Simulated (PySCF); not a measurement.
**Geometry relaxation, with input and output: C13H5F5O2Ru (part 1 of 3)**

System: C13H5F5O2Ru (RuCp(CO)2(C6F5)).
Method: PBE0-D3(BJ)/def2-SVP geometry optimisation, gas phase (PySCF 2.14.0).

It belongs to a series of runs on one base structure; here: ligand: Me to C6F5.

Figures and captions count atoms from 1; PySCF's output counts them from 0.

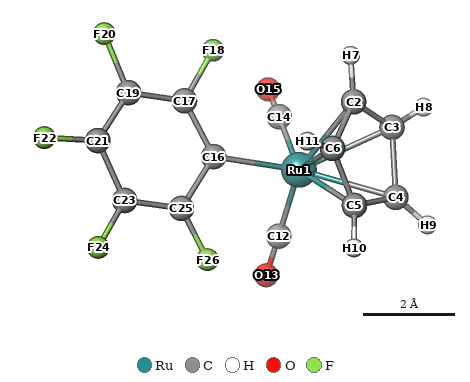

The starting structure (ball-and-stick view, seen at a tilt; atoms are numbered from 1 in the order of the input). Sticks mark near contacts. Bond lengths as drawn: C–C 1.36 to 1.55 Å, C–F 1.27 to 1.41 Å, C–H 1.01 to 1.11 Å, C–O 1.09 to 1.11 Å and C–Ru 1.81 to 2.27 Å.

### Input
```
{"job": {"xc": "PBE0", "basis": "def2-SVP", "d3": "d3bj", "grid": 1, "maxiter": 40, "shake": 0.03, "kind": "geom"}, "charge": 0, "multiplicity": 1}
Ru     0.710360     1.036110     0.255560
C     -0.629130     1.178070     2.079100
C      0.343440     2.177400     2.173760
C      1.760230     1.537150     2.190840
C      1.418740     0.106790     2.063520
C      0.014190    -0.060870     2.051340
H     -1.642790     1.353250     2.226020
H      0.283330     3.251430     2.383670
H      2.610320     2.010810     2.467850
H      2.162530    -0.653230     2.267460
H     -0.500630    -1.043320     2.146490
C      2.172730     1.105270    -0.815530
O      3.036900     1.157640    -1.470260
C     -0.162180     2.416050    -0.819730
O     -0.587230     3.217180    -1.456710
C     -0.235480    -0.360910    -0.862410
C     -1.587210    -0.367270    -1.186240
F     -2.343280     0.706560    -0.823810
C     -2.253500    -1.488760    -1.783150
F     -3.632560    -1.384520    -2.031740
C     -1.573240    -2.603790    -2.154290
F     -2.108410    -3.702310    -2.738030
C     -0.143380    -2.625040    -1.899600
F      0.525210    -3.745560    -2.153070
C      0.491840    -1.604830    -1.212820
F      1.727790    -1.607350    -0.928270
```

The first line tells a small driver script what to run in PySCF; the rest is the geometry in Å.

Hardware: 2 CPU threads, shared host.

Run as:
```bash
OMP_NUM_THREADS=2 python <driver script> task.json out
```

### Log
```
step   0  E = -1240.88244644  max force = 0.157247
step   1  E = -1240.94350463  max force = 0.034264
step   2  E = -1240.94806129  max force = 0.030007
step   3  E = -1240.95592303  max force = 0.008446
step   4  E = -1240.95677698  max force = 0.004857
step   5  E = -1240.95738490  max force = 0.004129
step   6  E = -1240.95759555  max force = 0.001886
step   7  E = -1240.95765663  max force = 0.001045
step   8  E = -1240.95769983  max force = 0.001197
step   9  E = -1240.95772716  max force = 0.001266
step  10  E = -1240.95775002  max force = 0.001135
step  11  E = -1240.95777099  max force = 0.001207
step  12  E = -1240.95778406  max force = 0.001995
step  13  E = -1240.95779253  max force = 0.002527
step  14  E = -1240.95782740  max force = 0.002066
step  15  E = -1240.95785841  max force = 0.001468
step  16  E = -1240.95786564  max force = 0.001063
step  17  E = -1240.95787630  max force = 0.000557
step  18  E = -1240.95788848  max force = 0.000539
step  19  E = -1240.95790274  max force = 0.000742
step  20  E = -1240.95791458  max force = 0.000499
step  21  E = -1240.95792427  max force = 0.000311
optimisation converged
```

### Trajectory as extended XYZ (Å, eV, eV/Å), 22 frames, from step=0 to step=21
```
26
Properties=species:S:1:pos:R:3:forces:R:3 step=0 energy=-33766.13126
Ru    0.7104    1.0361    0.2556   -2.5723   3.2812   0.2853
C    -0.6291    1.1781    2.0791    1.1910   0.0588   0.3300
C     0.3434    2.1774    2.1738    4.9870   0.0950   0.4958
C     1.7602    1.5372    2.1908   -8.0860  -2.0612  -1.0257
C     1.4187    0.1068    2.0635    1.6174   1.0252   1.4130
C     0.0142   -0.0609    2.0513   -0.0675  -1.9316   0.5403
H    -1.6428    1.3533    2.2260   -2.1353   0.1778  -0.1790
H     0.2833    3.2514    2.3837   -0.5527  -0.1593  -0.4338
H     2.6103    2.0108    2.4678    3.1197   1.5242   0.4883
H     2.1625   -0.6532    2.2675    0.0007  -0.4812  -0.3508
H    -0.5006   -1.0433    2.1465    0.3810   0.6663  -0.4954
C     2.1727    1.1053   -0.8155   -5.9762  -0.9097   4.1969
O     3.0369    1.1576   -1.4703    7.1988   0.5639  -5.2520
C    -0.1622    2.4160   -0.8197    2.5277  -4.0467   2.5733
O    -0.5872    3.2172   -1.4567   -1.7524   3.0578  -2.1856
C    -0.2355   -0.3609   -0.8624    0.3564  -2.8445  -1.1635
C    -1.5872   -0.3673   -1.1862   -0.1414  -0.1056   0.4618
F    -2.3433    0.7066   -0.8238    0.2236  -0.9018  -0.4981
C    -2.2535   -1.4888   -1.7832   -2.9610   1.9185  -0.2035
F    -3.6326   -1.3845   -2.0317    2.6420  -0.2416   0.5342
C    -1.5732   -2.6038   -2.1543    2.1607  -1.5774  -0.3043
F    -2.1084   -3.7023   -2.7380    0.3004   1.4430   0.6608
C    -0.1434   -2.6250   -1.8996   -0.8736  -0.4166   0.4859
F     0.5252   -3.7456   -2.1531   -0.0841  -0.0186  -0.2951
C     0.4918   -1.6048   -1.2128   -4.5130   2.8411  -0.5368
F     1.7278   -1.6074   -0.9283    3.0091  -0.9569   0.4580
26
Properties=species:S:1:pos:R:3:forces:R:3 step=1 energy=-33767.79273
Ru    0.6987    1.0402    0.2665   -0.5093   1.1405  -0.5704
C    -0.6332    1.1566    2.0967   -0.4539  -0.0107   0.1877
C     0.3378    2.1920    2.1693    1.7619  -0.4500   0.2708
C     1.6350    1.5646    2.1978   -0.7792   0.1987   0.5321
C     1.4482    0.1343    2.1301    0.2792   0.3821   0.7801
C     0.0468   -0.0888    2.0901    0.0922  -0.3343   0.3753
H    -1.7076    1.3078    2.2000   -0.0100  -0.1330  -0.3586
H     0.2404    3.2668    2.3206   -0.4360  -0.0313  -0.2773
H     2.5384    2.1111    2.4596    0.2634  -0.1132  -0.4171
H     2.2280   -0.6047    2.3170   -0.1056  -0.0611  -0.3090
H    -0.4197   -1.0704    2.1433   -0.1029  -0.0134  -0.3082
C     2.2233    1.1343   -0.8247   -1.3870  -0.4153   0.8668
O     3.1473    1.2260   -1.4739    1.1389   0.1578  -0.7273
C    -0.1722    2.3168   -0.8081    0.8918  -1.0462   0.4546
O    -0.6553    3.1168   -1.4493   -0.5655   0.8667  -0.5183
C    -0.1763   -0.4497   -0.8840    0.7946  -0.4257   0.1910
C    -1.5293   -0.3625   -1.1367   -0.7745  -0.5757  -0.3896
F    -2.3067    0.6854   -0.8157    0.5521   0.0430   0.1654
C    -2.2289   -1.4028   -1.7595   -0.8768   0.7536   0.0036
F    -3.5476   -1.2875   -1.9920    0.8055  -0.1108   0.1546
C    -1.5622   -2.5366   -2.1381    0.1405  -0.7358  -0.3108
F    -2.2475   -3.5036   -2.7299    0.2288  -0.1921  -0.0368
C    -0.1833   -2.6673   -1.9083   -0.4187  -0.6369  -0.1411
F     0.4332   -3.7958   -2.2465   -0.0777   0.1283  -0.0377
C     0.4895   -1.6596   -1.2578   -1.4371   1.7255   0.2447
F     1.7620   -1.8175   -0.9966    0.9854  -0.1106   0.1754
26
Properties=species:S:1:pos:R:3:forces:R:3 step=2 energy=-33767.91673
Ru    0.6618    1.0831    0.2870   -0.5034   0.1443  -0.5155
C    -0.6026    1.2400    2.1487   -0.2414  -0.0005   0.0761
C     0.4689    2.1965    2.2088   -0.6495   0.3664   0.2033
C     1.6798    1.5071    2.2002    1.5430  -0.0331   0.6305
C     1.4146    0.0996    2.1506   -0.1698  -0.2511   0.3102
C    -0.0022   -0.0537    2.1225    0.3055   0.2410   0.2457
H    -1.6786    1.4573    2.2213    0.4084  -0.0972  -0.2236
H     0.4113    3.2755    2.3280   -0.2945   0.0827  -0.1591
H     2.6594    1.9907    2.3747   -0.4115  -0.3710  -0.3574
H     2.1489   -0.6970    2.2645   -0.0418  -0.0031  -0.2323
H    -0.5291   -1.0009    2.1184   -0.1236  -0.1427  -0.1633
C     2.1606    1.0768   -0.8447    0.5476  -0.0848  -0.3915
O     3.0965    1.1237   -1.5146   -0.7643  -0.0136   0.5694
C    -0.1278    2.3984   -0.7470   -0.1504   0.3790  -0.3733
O    -0.5964    3.2578   -1.3446    0.0580  -0.2075   0.1698
C    -0.3101   -0.3756   -0.8640    0.4491  -0.4574  -0.0342
C    -1.6509   -0.4456   -1.1875   -0.2177   0.9007   0.3953
F    -2.3798    0.6099   -0.8209   -0.8408   0.0400  -0.1876
C    -2.2789   -1.5115   -1.8359    0.3279  -0.0264   0.1330
F    -3.5619   -1.4880   -2.0960   -0.8644   0.1610  -0.1328
C    -1.5302   -2.6319   -2.1727    0.5165   0.0710   0.1191
F    -2.0204   -3.6991   -2.7728   -0.4621   0.1270  -0.0561
C    -0.1784   -2.6179   -1.8663    0.0569  -0.2138  -0.1554
F     0.5523   -3.6762   -2.1944    0.1320   0.1165   0.1235
C     0.3747   -1.5133   -1.2310    0.9279  -0.4885  -0.0195
F     1.6771   -1.5998   -0.9623    0.4623  -0.2390   0.0257
26
Properties=species:S:1:pos:R:3:forces:R:3 step=3 energy=-33768.13066
Ru    0.6684    1.0752    0.2785   -0.2690   0.2012  -0.3239
C    -0.6230    1.1997    2.1122    0.1418  -0.0367   0.1517
C     0.4231    2.1841    2.1953   -0.0208   0.0731   0.1346
C     1.6717    1.5182    2.2134    0.1976   0.0512   0.3905
C     1.4211    0.1053    2.1614   -0.1332  -0.0851   0.1901
C     0.0094   -0.0780    2.1079    0.1419   0.1056   0.1451
H    -1.6980    1.3872    2.1378    0.1289  -0.0190  -0.1308
H     0.3130    3.2631    2.2873   -0.1759   0.0230  -0.1134
H     2.6405    2.0078    2.3648   -0.1670  -0.1769  -0.2131
H     2.1665   -0.6803    2.2607    0.0118  -0.0530  -0.1760
H    -0.5013   -1.0390    2.0741   -0.0068  -0.0011  -0.1084
C     2.1719    1.0930   -0.8255    0.4343  -0.0674  -0.3039
O     3.1160    1.1591   -1.4771   -0.4261  -0.0281   0.3121
C    -0.1369    2.3735   -0.7803   -0.1079   0.2695  -0.2088
O    -0.6219    3.2209   -1.3818    0.1064  -0.2274   0.1544
C    -0.2408   -0.4082   -0.8666    0.0558   0.1103   0.1971
C    -1.6086   -0.3980   -1.1360   -0.0255  -0.0790  -0.0669
F    -2.3773    0.6382   -0.7796    0.1268   0.0106   0.0109
C    -2.2637   -1.4514   -1.7758    0.3700  -0.0001   0.1404
F    -3.5602   -1.3842   -2.0048   -0.2849  -0.0557  -0.0959
C    -1.5387   -2.5868   -2.1373    0.0516   0.0693   0.0219
F    -2.1370   -3.6027   -2.7337   -0.0492  -0.0325  -0.0199
C    -0.1715   -2.6391   -1.8715    0.0520   0.0851  -0.0127
F     0.5329   -3.7098   -2.2117   -0.0980   0.0119   0.0130
C     0.4463   -1.5574   -1.2422    0.0557  -0.1829  -0.0723
F     1.7565   -1.6845   -0.9997   -0.1103   0.0342  -0.0158
26
Properties=species:S:1:pos:R:3:forces:R:3 step=4 energy=-33768.15389
Ru    0.6675    1.0785    0.2763   -0.0263   0.1968  -0.1941
C    -0.6200    1.1855    2.1065    0.0045  -0.0169   0.1487
C     0.4065    2.1862    2.2003    0.2497  -0.2396   0.0637
C     1.6633    1.5181    2.2272   -0.1025   0.1080   0.1909
C     1.4245    0.1011    2.1627   -0.0704   0.1149   0.1251
C     0.0181   -0.0869    2.1038   -0.0117   0.0031   0.0469
H    -1.6930    1.3618    2.1046   -0.0292  -0.0013  -0.0734
H     0.2636    3.2641    2.2697   -0.0557  -0.0289  -0.0476
H     2.6309    2.0024    2.3524    0.0229  -0.0341  -0.1115
H     2.1741   -0.6846    2.2309    0.0136   0.0001  -0.1086
H    -0.4879   -1.0499    2.0433   -0.0042   0.0241  -0.0564
C     2.1746    1.0998   -0.8203    0.1989  -0.0298  -0.1275
O     3.1218    1.1697   -1.4622   -0.1631  -0.0300   0.1209
C    -0.1438    2.3721   -0.7907   -0.0244   0.0903  -0.0668
O    -0.6367    3.2125   -1.3928    0.0672  -0.1049   0.0680
C    -0.2114   -0.4167   -0.8613    0.1342  -0.0492   0.0929
C    -1.5808   -0.3897   -1.1162   -0.0625   0.0223  -0.0372
F    -2.3051    0.6723   -0.7467   -0.1225  -0.0257  -0.0233
C    -2.2624   -1.4304   -1.7451    0.1360  -0.0715   0.0067
F    -3.5663   -1.3707   -1.9756    0.0680   0.0718   0.0491
C    -1.5483   -2.5679   -2.1191   -0.1493   0.1298   0.0167
F    -2.1785   -3.5701   -2.7086    0.0856  -0.0506  -0.0005
C    -0.1799   -2.6366   -1.8738   -0.0108  -0.0789  -0.0369
F     0.4812   -3.7288   -2.2270    0.0933  -0.0088   0.0118
C     0.4677   -1.5707   -1.2477   -0.0600  -0.0676  -0.0435
F     1.7791   -1.7151   -1.0208   -0.1814   0.0766  -0.0142
26
Properties=species:S:1:pos:R:3:forces:R:3 step=5 energy=-33768.17043
Ru    0.6592    1.0906    0.2780    0.0155   0.1206  -0.0635
C    -0.6044    1.2007    2.1245   -0.0559  -0.0047   0.0839
C     0.4365    2.1848    2.2200    0.1640  -0.2123  -0.0065
C     1.6815    1.4954    2.2353   -0.1761   0.0431   0.0060
C     1.4166    0.0834    2.1562    0.0323   0.1035   0.0300
C     0.0100   -0.0807    2.1065   -0.1038  -0.0539  -0.0441
H    -1.6724    1.3940    2.1064   -0.0977   0.0190  -0.0069
H     0.2876    3.2628    2.2734    0.0515  -0.0206   0.0209
H     2.6628    1.9515    2.3192    0.1204   0.0662  -0.0106
H     2.1522   -0.7186    2.1762    0.0181   0.0333  -0.0345
H    -0.5143   -1.0313    2.0171    0.0038   0.0103   0.0042
C     2.1604    1.0807   -0.8278    0.0227   0.0200  -0.0026
O     3.1063    1.1304   -1.4700    0.0102  -0.0242  -0.0067
C    -0.1349    2.4011   -0.7813    0.0042  -0.0754   0.0480
O    -0.6205    3.2497   -1.3758    0.0012   0.0161  -0.0264
C    -0.2363   -0.3978   -0.8509   -0.0774  -0.0041   0.0151
C    -1.6069   -0.3882   -1.1111    0.0407  -0.0315  -0.0352
F    -2.3720    0.6511   -0.7607    0.1030   0.0232   0.0406
C    -2.2593   -1.4458   -1.7374   -0.1644  -0.0781  -0.0828
F    -3.5664   -1.3887   -1.9666    0.1324  -0.0392   0.0166
C    -1.5370   -2.5767   -2.1157   -0.1842  -0.0209  -0.0420
F    -2.1490   -3.5917   -2.7028   -0.0023   0.0103   0.0007
C    -0.1708   -2.6302   -1.8712    0.0629   0.0870   0.0781
F     0.5271   -3.7034   -2.2102   -0.0332  -0.0004  -0.0189
C     0.4449   -1.5478   -1.2443    0.1485   0.0070   0.0288
F     1.7577   -1.6692   -1.0171   -0.0367   0.0057   0.0080
26
Properties=species:S:1:pos:R:3:forces:R:3 step=6 energy=-33768.17617
Ru    0.6609    1.0919    0.2771    0.0299   0.0262  -0.0285
C    -0.6067    1.1967    2.1294    0.0509  -0.0283   0.0355
C     0.4407    2.1756    2.2236   -0.0904   0.0970  -0.0009
C     1.6857    1.4993    2.2341   -0.0450  -0.0685   0.0142
C     1.4200    0.0893    2.1542    0.0497  -0.0671  -0.0017
C     0.0123   -0.0829    2.1051   -0.0377  -0.0017  -0.0301
H    -1.6769    1.3905    2.1111   -0.0041   0.0161   0.0013
H     0.2924    3.2527    2.2805    0.0296   0.0180   0.0169
H     2.6687    1.9591    2.3121    0.0184   0.0237  -0.0019
H     2.1594   -0.7091    2.1666    0.0146   0.0051  -0.0248
H    -0.5089   -1.0344    2.0121    0.0141  -0.0094   0.0096
C     2.1639    1.0827   -0.8285   -0.0061   0.0048   0.0123
O     3.1111    1.1287   -1.4694   -0.0046  -0.0173   0.0019
C    -0.1352    2.3974   -0.7815   -0.0084  -0.0116   0.0005
O    -0.6212    3.2440   -1.3787   -0.0057   0.0174  -0.0248
C    -0.2337   -0.4005   -0.8515   -0.0379  -0.0020   0.0210
C    -1.6043   -0.3879   -1.1106    0.0713   0.0121   0.0003
F    -2.3550    0.6582   -0.7498    0.0077   0.0045   0.0065
C    -2.2664   -1.4407   -1.7372   -0.0498  -0.0416  -0.0307
F    -3.5713   -1.3815   -1.9622    0.0151  -0.0002   0.0056
C    -1.5487   -2.5726   -2.1169   -0.0048   0.0114   0.0025
F    -2.1614   -3.5859   -2.7056    0.0057   0.0127   0.0071
C    -0.1799   -2.6281   -1.8704   -0.0084   0.0321   0.0229
F     0.5079   -3.7058   -2.2159    0.0085  -0.0135  -0.0090
C     0.4469   -1.5512   -1.2436    0.0469  -0.0335   0.0030
F     1.7584   -1.6797   -1.0142   -0.0595   0.0135  -0.0086
```

Cost: the PBE0-D3(BJ)/def2-SVP geometry optimisation behind this (26 atoms in its input) took 54 min on 2 threads of Intel Xeon Platinum 8259CL, with a peak memory of 4 GiB. The machine was shared with other jobs.
